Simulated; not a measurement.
**CH$_{6}$MoN$_{2}$O$_{2}$ (SMILES C[O][Mo](=[NH])(=[NH])[OH]): density, localisation and related maps**

```tsv
atom	x (Å)	y (Å)	z (Å)
C	-1.2182	-0.7434	-1.6357
O	-0.0226	-0.7498	-0.9027
Mo	0.6097	0.2762	0.5270
N	-0.6995	1.2292	1.1313
N	1.2154	-0.7902	1.7425
O	1.9888	1.4614	-0.0098
H	-0.9863	-0.6396	-2.7000
H	-1.7462	-1.6904	-1.4848
H	-1.8719	0.0811	-1.3340
H	-1.3431	1.5174	1.8554
H	1.2538	-1.2390	2.6459
H	2.8973	1.2317	0.1989
```

Geometry: PBE0-D4/def2-TZVP; core potentials replace the inner electrons of Mo.

These are results of an electronic-structure code, RKS PBE0-D4/def2-TZVPP, not measurements.

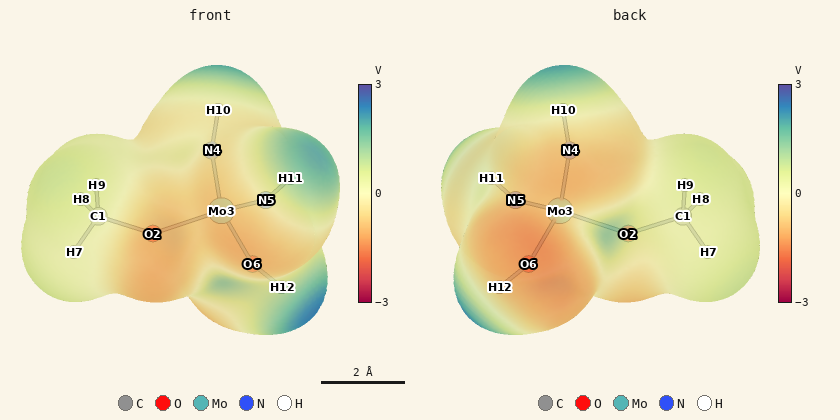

Figure 1. The electrostatic potential painted on the density surface at 0.002 e/bohr³, seen from the front and from behind; red is negative and blue positive.

**Which sites attract a positive test charge, and which a negative one?**

A positive charge is drawn to the negative regions and a negative charge to the positive ones. The most negative region (about −1.5 V) lies over O6, the most positive (about +2.4 V) over H12. O6 is a likely acceptor of a hydrogen bond.

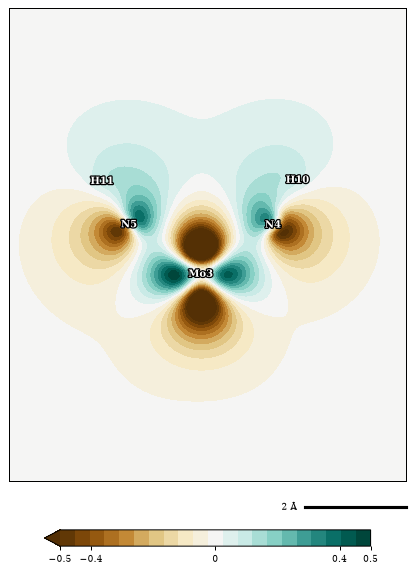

Figure 2. One frontier orbital on the plane of atoms Mo3, N5 and H11 (values in Å⁻³ᐟ²; the overall sign is arbitrary).

**Which orbital is it: HOMO or LUMO?**

The LUMO, at −1.13 eV. Its weight (Hirshfeld) is mainly on Mo3 (about 55 %), N4 (about 15 %), N5 (about 10 %) and O2 (about 5 %).

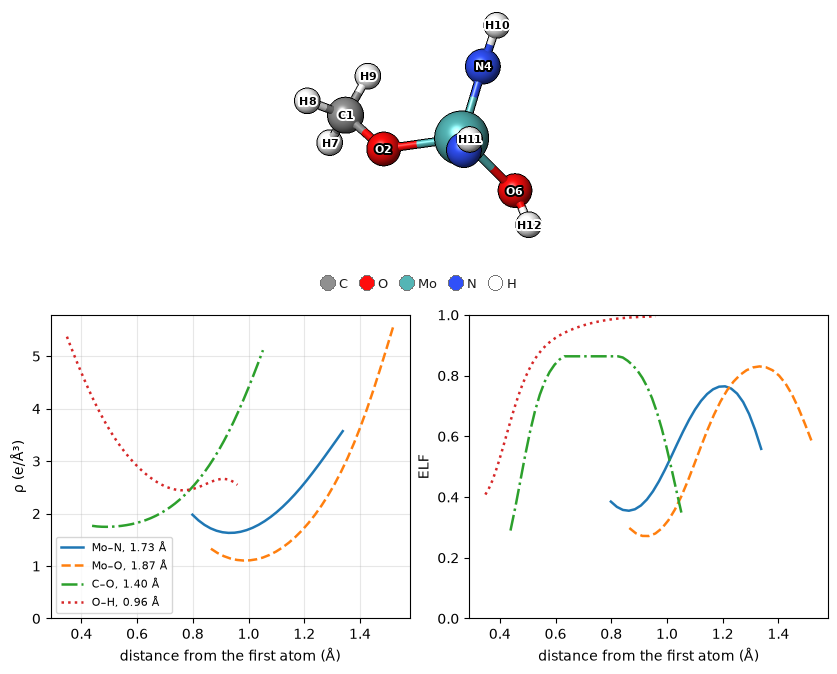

Figure 3. Electron density and ELF along straight lines between neighbouring atoms. The curves leave out the atomic cores. The structure is drawn too.

**Compare the contacts.**

Mo–N (1.73 Å): ρ is about 1.7 e/Å³ halfway; the ELF peaks at about 0.75 in the valence shell of N, 0.5 Å from its nucleus, and drops to about 0.35 between the two atoms.
Mo–O (1.87 Å): ρ is about 1.1 e/Å³ halfway; the ELF peaks at about 0.85 in the valence shell of O, 0.5 Å from its nucleus, and drops to about 0.25 between the two atoms.
C–O (1.40 Å): ρ is about 2.1 e/Å³ halfway, with its minimum of 1.7 e/Å³ about 0.5 Å from C; the ELF peaks at about 0.85 between the atoms (a polar covalent bond).
O–H (0.96 Å): the density is about 3.8 e/Å³ at the midpoint; the ELF climbs to about 1 towards the hydrogen, as it does in any bond to H (an ordinary covalent bond to hydrogen).

A run of the PBE0-D4/def2-TZVPP single point behind this (12 atoms in its input) needed 4.2 s (wall time) on 4 threads of Arm Neoverse V2. Launch command: `dft run in.yaml --threads 4 --pin off --events-out ev --progress --plain --max-ram 11315MiB`. The host was shared with other jobs. The program was a development build.
